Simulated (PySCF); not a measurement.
**C₇H₁₅OPS: density, localisation and related maps**

```yaml
atoms:
  - { symbol: C, position_ang: [-3.2426, -1.5060, 0.6425] }
  - { symbol: C, position_ang: [-1.9397, -1.7941, 0.6422] }
  - { symbol: C, position_ang: [-0.9784, -1.4192, -0.4365] }
  - { symbol: P, position_ang: [0.3395, -0.3294, 0.2345] }
  - { symbol: O, position_ang: [1.0854, -0.9727, 1.3691] }
  - { symbol: C, position_ang: [-0.4639, 1.2327, 0.7028] }
  - { symbol: C, position_ang: [-1.2208, 1.9734, -0.3873] }
  - { symbol: C, position_ang: [1.3973, 0.0493, -1.2147] }
  - { symbol: S, position_ang: [2.6428, 1.3119, -0.8479] }
  - { symbol: C, position_ang: [3.7496, 0.3641, 0.2258] }
  - { symbol: H, position_ang: [-3.7152, -0.9809, -0.1943] }
  - { symbol: H, position_ang: [-3.8866, -1.7931, 1.4774] }
  - { symbol: H, position_ang: [-1.4960, -2.3130, 1.4997] }
  - { symbol: H, position_ang: [-1.4794, -0.9433, -1.2944] }
  - { symbol: H, position_ang: [-0.4401, -2.3107, -0.8040] }
  - { symbol: H, position_ang: [0.3532, 1.8468, 1.1145] }
  - { symbol: H, position_ang: [-1.1195, 0.9647, 1.5476] }
  - { symbol: H, position_ang: [-1.6798, 2.8890, 0.0144] }
  - { symbol: H, position_ang: [-2.0321, 1.3639, -0.8140] }
  - { symbol: H, position_ang: [-0.5535, 2.2802, -1.2072] }
  - { symbol: H, position_ang: [0.7904, 0.4281, -2.0519] }
  - { symbol: H, position_ang: [1.8771, -0.8872, -1.5455] }
  - { symbol: H, position_ang: [4.4566, 1.0858, 0.6577] }
  - { symbol: H, position_ang: [4.3114, -0.3823, -0.3558] }
  - { symbol: H, position_ang: [3.1750, -0.1271, 1.0238] }
```

Geometry: PBE0-D3(BJ)/def2-SVP.

Level of theory: PBE0/pcSseg-1, SCF density, gas phase, non-relativistic (PySCF).

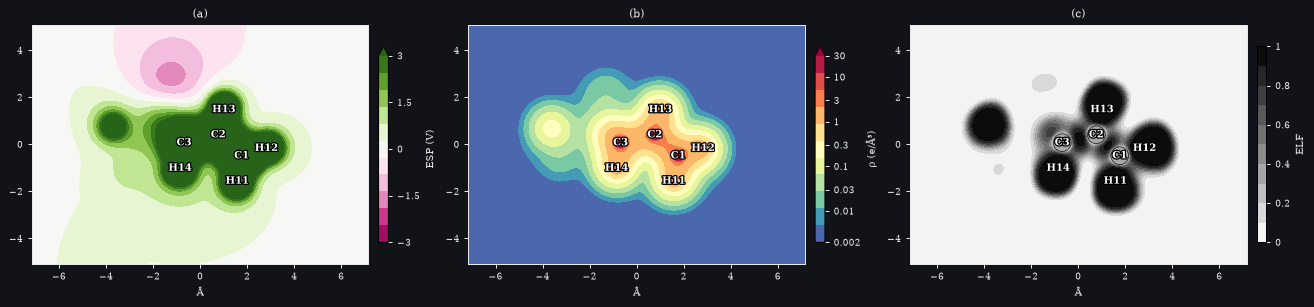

Figure 1. (a) molecular electrostatic potential; (b) total electron density; (c) electron localisation function on the plane of atoms C2, C1 and H11. Grey discs cover the atomic cores in the ELF map.

Question: Read the bonding off the picture.

Answer: The section cuts through C and H sites. C–C (1.33 Å): ρ is about 2.3 e/Å³ halfway; the ELF peaks at about 0.95 between the atoms; a multiple bond. C–H (1.09 Å): ρ is about 2 e/Å³ halfway; the ELF climbs to about 1 towards the hydrogen, as it does in any bond to H (an ordinary covalent bond to hydrogen). C–C (1.49 Å): ρ is about 1.7 e/Å³ halfway; the ELF peaks at about 0.95 between the atoms: localised, covalent bonding. In this plane, outside the dense part of the molecule, the potential is most negative (−1.6 V) near O5, which lies off the plane.

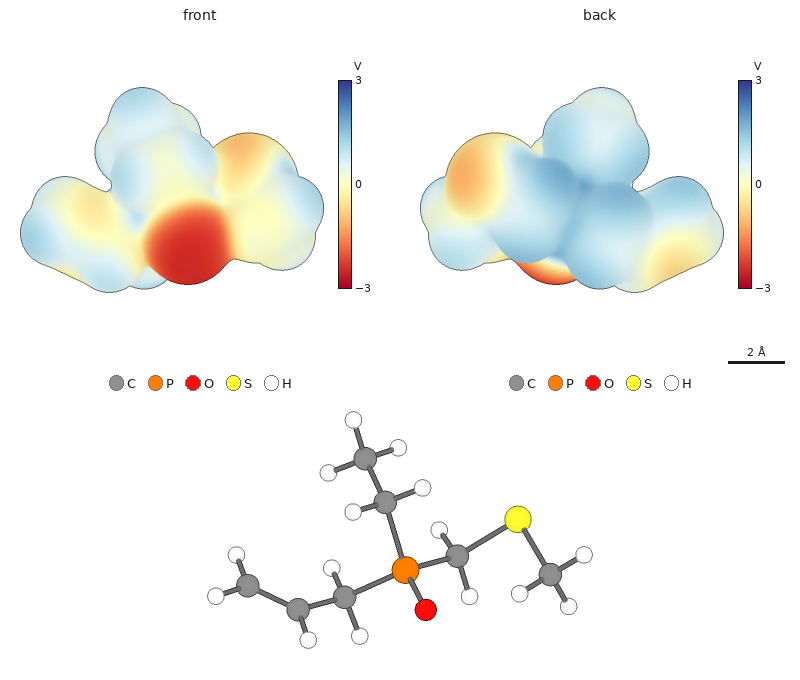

Figure 2. The molecular electrostatic potential painted on the density surface at 0.004 e/bohr³, seen from the front and from behind; the colour scale runs from red (negative) to blue (positive). The bare structure is drawn below in the same view.

Question: Describe the electrostatic potential map.

Answer: The most negative region (about −2.5 V) lies over O5, the most positive (about +1.7 V) over P4, C7, C8 and H21. O5 is a likely acceptor of a hydrogen bond.

The PBE0/pcSseg-1 NMR shielding run behind this (25 atoms in its input) took 2.4 min (wall time) on one thread of Arm Neoverse N1, with a peak memory of 1.2 GiB. The host was shared, so the time is rough.
